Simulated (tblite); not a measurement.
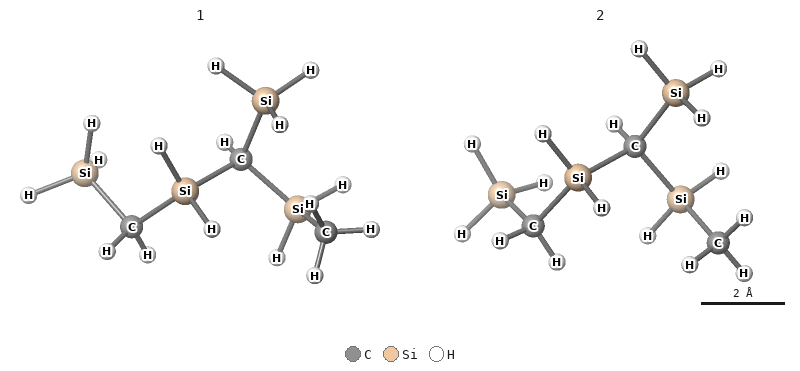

Two geometries of C$_{3}$H$_{16}$Si$_{4}$, drawn at one scale. One is the start of a relaxation, the other its converged end. A ball-and-stick model, seen at a tilt.

Level of theory: GFN2-xTB geometry optimisation, gas phase (tblite). 

Which of the two is the end point?

Structure 2 is the relaxed one. After 247 geometry steps the energy has fallen by 14.0 kcal/mol. The atom that moves furthest after the best rigid fit is an H atom (1.68 Å). By element the largest moves are H 1.68 Å, Si 0.79 Å, C 0.59 Å. Near-neighbour distances that change, for instance: C–Si 1.855 → 1.900 Å, H–Si 1.495 → 1.466 Å, C–Si 1.872 → 1.896 Å, C–H 1.112 → 1.090 Å. Bond angles that change, for instance: Si–C–Si 103.5° → 111.3°, Si–C–Si 108.2° → 115.4°, Si–C–H 111.8° → 106.2°. Among other motions, groups turn about C–Si by about 50°, C–Si by about 30°, C–Si by about 25°. The run took 4.8 s on 1 thread of Arm Neoverse N1, with other jobs on the host.
